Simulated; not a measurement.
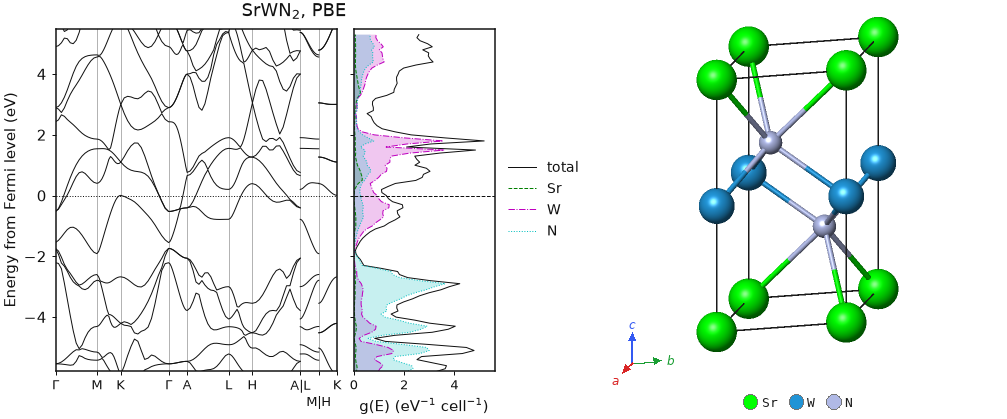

Band structure and density of states of SrWN₂, space group P-3m1, 4 atoms in the cell, beside the structure. Computed with an electronic-structure code: DFT PBE, scalar-relativistic, plane waves, PAW, no spin polarisation, 18×18×8 k mesh, 420 eV cutoff, Gaussian smearing of 0.1 eV. Energies are counted from the Fermi level. The partial curves are projected on Löwdin-orthogonalised atomic shells; they sum to less than the total at higher energies, where shells without a projector contribute.

A metal: 3 bands cross the Fermi level along this path. The last band that the electron count would fill rises to 0.39 eV above the Fermi level at H, leaving holes there, and the next band dips to 0.52 eV below it at Γ, holding electrons: an overlap of 0.92 eV. The density of states at the Fermi level is about 1.3 per eV and cell (mean within 0.25 eV), or 0.32 per atom. By projected weight, the states within 0.3 eV of the Fermi level are W (75 %) and N (20 %).

The structure is an invented one, so it need not be a known or stable phase. Spin-orbit coupling is left out, which matters for W.

The PBE single point behind this (4 atoms in its input) took 63 s of wall time on one thread of Arm Neoverse V2, with a peak memory of 0.65 GiB. Launch command: `dft run input.yaml --threads 1 --pin off --max-ram 2048MiB --backend cpu --events-out ev --progress --plain --runs-dir out`. The host was shared, so the time is rough. The program was a development build.
